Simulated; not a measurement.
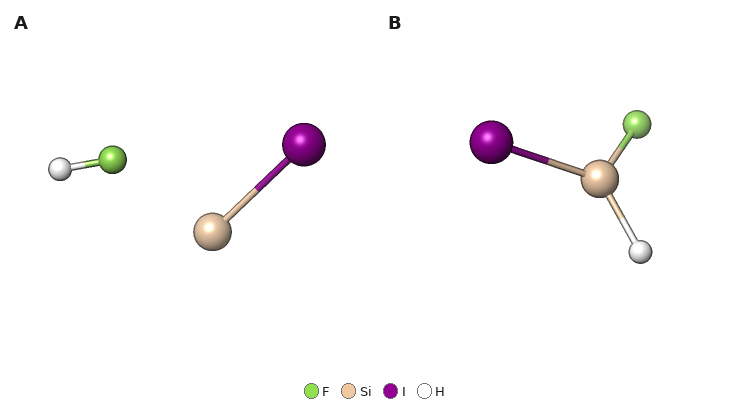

2 stationary structures of one formula. The species has charge +1 and is a spin singlet. Geometries: PBE0-D4/def2-TZVP. Electronic energies: PBE0-D4/def2-TZVPP, without zero-point energy. No frequency run is at hand to confirm each as a minimum.

### Which structure is the most stable?

B is lowest (Cs); A lies 123.0 kJ/mol above it (Cs).

Give E(B) − E(A) in kJ/mol at these levels too: RHF-CCSD(T) (frozen core)/def2-TZVPP; PBE0-D4/def2-TZVP; r2SCAN-D4/def2-TZVPP; PBE0-D4/def2-TZVPP; B3LYP-D4/def2-TZVPP; PBE-D4/def2-TZVPP; ωB97M-V/def2-TZVPP.

```csv
level,E(B) − E(A) (kJ/mol)
RHF-CCSD(T) (frozen core)/def2-TZVPP,−124.0
PBE0-D4/def2-TZVP,−127.0
r2SCAN-D4/def2-TZVPP,−140.1
PBE0-D4/def2-TZVPP,−123.0
B3LYP-D4/def2-TZVPP,−116.2
PBE-D4/def2-TZVPP,−109.2
ωB97M-V/def2-TZVPP,−113.3
```

Time and hardware: 14 timed runs behind this (inputs of 4 atoms) needed 1.4 to 27 s of wall time each (median 3.1 s), on 2 threads of Arm Neoverse V1. The hosts were shared with other jobs. The program was a development build.
